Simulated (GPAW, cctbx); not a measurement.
# Bonding in Na2SrNbSb as X-rays see it

Aim: compute the bonding part of the density of Na2SrNbSb, find which reflections carry it, and see how it biases an ordinary refinement.

The start was made by putting kin elements into a known structure type; the compound need not exist, or be stable, in this form. All numbers below are calculated.

### 1. Relax the structure

The density hangs on the geometry, so cell and atoms are relaxed first, with the symmetry held. The cutoff is set higher than for the density because stress converges slowly with plane waves.

Settings: GPAW 26.7.0, PBE, 570 eV, 4×4×2 k-points (along the axes of the calculation cell), Fermi–Dirac width 0.1 eV, BFGS to 0.03 eV/Å.

```text
cell
1.0
     4.900000000    0.000000000    0.000000000
     0.000000000    4.900000000    0.000000000
     0.000000000    0.000000000   11.824000000
Sb Nb Sr Na
2 2 2 4
Direct
0.000000000 0.000000000 0.500000000
0.500000000 0.500000000 0.500000000
0.500000000 0.000000000 0.871800000
0.000000000 0.500000000 0.128200000
0.000000000 0.500000000 0.760900000
0.500000000 0.000000000 0.239100000
0.500000000 0.500000000 0.000000000
0.000000000 0.500000000 0.366900000
0.000000000 0.000000000 0.000000000
0.500000000 0.000000000 0.633100000
```

```console
$ OMP_NUM_THREADS=1 mpirun -n 4 gpaw python run.py > gpaw.log
```

```text
BFGS:    0      -29.187852        0.712183
BFGS:    1      -29.207537        0.690769
BFGS:    2      -29.428012        0.379399
BFGS:    3      -29.529175        0.182504
...
BFGS:   33      -30.537348        0.057122
BFGS:   34      -30.541618        0.048594
BFGS:   35      -30.544424        0.028874
cell  5.5055 5.5055 10.4884  90.00 90.00 90.00
volume 317.911 A^3, largest force 0.027 eV/A, largest stress 0.15 GPa
```

The cell moved far, while the k-mesh and basis were chosen for the start, so the final shape may be somewhat biased.

After 35 steps the volume has changed by +12.0 % and the energy by -1.357 eV; the largest stress left is 0.15 GPa. It took 31 min on 4 cores of Arm Neoverse V1 (shared host), peak memory 2.4 GiB.

Relaxed structure: P4/nmm (no. 129, origin choice 1), a = 5.5055 Å, b = 5.5055 Å, c = 10.4884 Å, α = 90.00°, β = 90.00°, γ = 90.00°.

```
atom  mult.    x    y       z
 Sb1      2    0    0     1/2
 Nb1      2  1/2    0  0.9656
 Sr1      2    0  1/2  0.7154
 Na1      2  1/2  1/2       0
 Na2      2    0  1/2  0.3412
```

### 2. The all-electron density

X-rays see the whole electron density, so the PAW density is rebuilt with its core regions. Subtracting spherical free atoms from the same code cancels the cores and leaves the deformation density Δρ, the part due to bonding.

Settings: PBE, 450 eV, 4×4×3 k-points (along the axes of the calculation cell), Fermi–Dirac width 0.1 eV; primitive cell of 10 atoms.

```console
$ OMP_NUM_THREADS=1 mpirun -n 4 gpaw python run.py > gpaw.log
```

```text
|iter:   1|       0s |  -31.947856 | +0.24 |       |
|iter:   2|       3s |  -31.550840 | -0.81 | -1.22 |
|iter:   3|       6s |  -31.424852 | -1.19 | -1.30 |
...
|iter:  10|      28s |  -30.212114c| -5.97 | -4.04c|
|iter:  11|      31s |  -30.212135c| -6.90 | -4.53c|
|iter:  12|      34s |  -30.212143c| -7.48c| -5.02c|
```

```text
grid (54, 54, 108)  electrons 304.000  moved by bonding 1.884 e
deformation density beyond 0.5 A of the nuclei: max 0.122, min -0.161 e/A^3
atom        x       y       z   Voronoi charge  moment
Sb1    0.0000  0.0000  0.5000     -0.225       0.00
Sb2    0.5000  0.5000  0.5000     -0.225       0.00
Nb3    0.5000  0.0000  0.9655      0.022       0.00
Nb4    0.0000  0.5000  0.0345      0.022       0.00
Sr5    0.0000  0.5000  0.7153      0.203       0.00
Sr6    0.5000  0.0000  0.2847      0.203       0.00
Na7    0.5000  0.5000  0.0000     -0.156       0.00
Na8    0.0000  0.5000  0.3412      0.156       0.00
Na9    0.0000  0.0000  0.0000     -0.156       0.00
Na10   0.5000  0.0000  0.6588      0.156       0.00
mean inner potential of superposed free atoms 13.046 V
total magnetic moment 0.000 muB
```

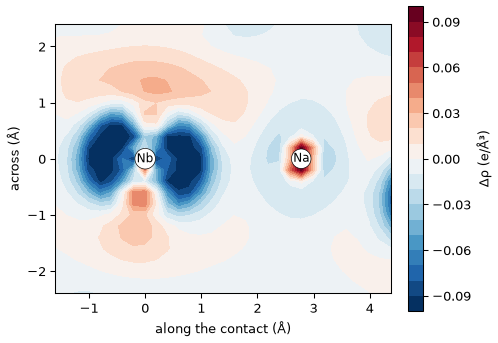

Deformation density in a plane through the shortest contact of the Nb atom at the origin; red gains electrons, blue loses them.

Sb gains most (-0.23 e) and Sr loses most (+0.20 e), in averages over each element's sites; Sb is the most electronegative element, but the order of the others doesn't follow electronegativity. Such charges fall far short of formal ones, since overlapping free atoms already put density on their neighbours. Along the shortest contact from the Nb atom at the map's origin, Nb–Na at 2.78 Å, Δρ is -0.02 e/Å³ at the midpoint: little piles up between the atoms. At the midpoints of other shortest contacts it is +0.01 (Sb–Na, 3.22 Å) and +0.02 (Nb–Sr, 3.35 Å) e/Å³. Point values carry grid noise of about 0.01 e/Å³. The run needed 12 iterations, 46 s.

### 3. Structure factors

The Fourier components of Δρ, added to those of the free atoms, give the static X-ray structure factors; the Mott–Bethe relation turns them into the Fourier components V of the potential that fast electrons feel.

```text
static structure factors of the conventional cell: F in electrons, V (Mott-Bethe) in volts
   h  k  l      d  |F| table  |F| free   |F| DFT   change   |V| free  |V| DFT  change %
   0  0  1 10.4884    27.974    28.020    27.953   -0.067     0.375    0.481     28.1
   0  0  2  5.2442   112.503   112.330   112.965    0.635     3.223    2.971     -7.8
   1  0  1  4.8747    34.604    34.746    34.947    0.201     1.152    1.083     -6.0
   1  1  0  3.8930    47.481    47.512    47.155   -0.356     1.855    1.933      4.2
   1  0  2  3.7972    41.021    41.040    40.824   -0.217     1.117    1.162      4.0
   1  1  1  3.6497   116.789   116.774   116.825    0.051     2.875    2.865     -0.3
   0  0  3  3.4961    42.901    42.876    42.630   -0.246     1.829    1.872      2.4
   1  1  2  3.1258   107.107   107.152   107.402    0.250     2.872    2.837     -1.2
   1  0  3  2.9513    93.276    93.261    92.853   -0.408     2.503    2.554      2.0
   2  0  0  2.7527   246.541   246.428   245.918   -0.510     6.290    6.346      0.9
   2  0  1  2.6626    24.492    24.573    25.103    0.530     0.376    0.322    -14.4
   0  0  4  2.6221   170.421   170.388   169.428   -0.959     4.082    4.177      2.3
   1  1  3  2.6012   171.600   171.580   171.134   -0.446     4.065    4.109      1.1
   2  0  2  2.4374    95.196    95.164    94.352   -0.812     2.167    2.236      3.2
```

The largest X-ray change is -0.96 e on 004, 0.6 % of |F|. For electrons V goes as (Z − F)/g², so a change of F counts against Z − F, which is small at low angle and wherever the atoms' terms cancel: |V| of 001 moves by +28.1 % (0.38 to 0.48 V) against -0.2 % in |F|. The last three rows still change by up to 0.96 e; the table stops while the angles are still low. The tabulated Hartree–Fock atoms differ from the free DFT atoms by up to 0.17 e, so the choice of reference atom matters too.

### 4. The functional ladder

The same geometry is run with other functionals, to see whether the bonding signal is larger than the spread between approximations. Free atoms are LDA for LDA and PBE otherwise; meta-GGAs and hybrids keep PBE cores. Any other changed setting is in the row's label.

```csv
run,ΔF 004 (e),ΔF 002 (e),ΔF 201 (e),q(Sb) (e),moved (e),time
PBE,-0.959,+0.635,+0.530,-0.225,1.884,46 s
LDA,-0.902,+0.659,+0.501,-0.221,1.793,45 s
SCAN,-1.089,+0.670,+0.555,-0.267,2.217,2.6 min
```

At the base's settings ΔF(004) spans -1.089 to -0.902 e, a spread of 19 % of the PBE value; over the three listed reflections the spread is at most 19 %, so sign and size hold across the functionals. Times are from shared hosts.

### 5. Refining ordinary atoms against data with bonding

Routine crystallography fits spherical atoms. To see the bias, intensities are simulated from tabulated atoms plus the DFT change ΔF, so that bonding alone can misfit (20520 reflections of the full sphere, merged to the counts below, to 0.4 Å, 1 % proportional noise plus counting noise, assumed isotropic U as listed, Δρ smeared by the mean U) and refined with cctbx over different ranges.

```csv
range,data,R1,GooF,U Sb1 (true 0.0056),U Nb1 (true 0.0061),U Sr1 (true 0.0063),U Na1 (true 0.0094),largest shift (Å),"Δρ max, min (e/Å³)"
all data,1553,0.0053,0.97,0.0056,0.0061,0.0063,0.0094,0.0001,"0.42, -0.35"
"low resolution, d > 0.84",203,0.0035,1.07,0.0056,0.0061,0.0063,0.0093,0.0013,"0.14, -0.16"
"high order, d < 0.75",1280,0.0063,0.96,0.0056,0.0061,0.0063,0.0094,0.0004,"0.38, -0.31"
"occupancies free, d > 0.7",322,0.0036,1.02,0.0056,0.0061,0.0063,0.0093,0.0002,"0.14, -0.18"
```

With all data GooF is 0.97, so at this noise the bonding hardly shows; the top residual peak lies 0.79 Å from Na and 2.79 Å from Nb. No U is off by more than 3 s.u. at low resolution. With Sb1 held at 1 and the scale free, the other occupancies refine to Nb1 1.000(0.001), Sr1 1.000(0.001), Na1 1.000(0.004) and Na2 0.996(0.003), within three s.u. of full.

### 6. Answer

Bonding moves 1.88 e in the primitive cell of Na2SrNbSb and changes the structure factors of the conventional cell in the table above by at most 0.96 e (004, 0.6 %), and among reflections above 2 % of the strongest by up to 2.2 % (201). The shortest bond, Nb–Na, has Δρ = -0.02 e/Å³ at its midpoint. At the base's settings ΔF(004) spans -1.089 to -0.902 e, a spread of 19 % of the PBE value; over the three listed reflections the spread is at most 19 %, so sign and size hold across the functionals. With all data GooF is 0.97, so at this noise the bonding hardly shows. Limits: static density, frozen cores, no spin–orbit coupling.

[Outputs are excerpts: Python notices, other lines and further rows are left out; steps that failed or that the build refused (PBEsol, TPSS) are not shown.]

[Logs are printed without paths, hosts, clocks, repeated set-up lines and the standing remarks that a program may print on its own settings, such as how far it seeks lower states.]
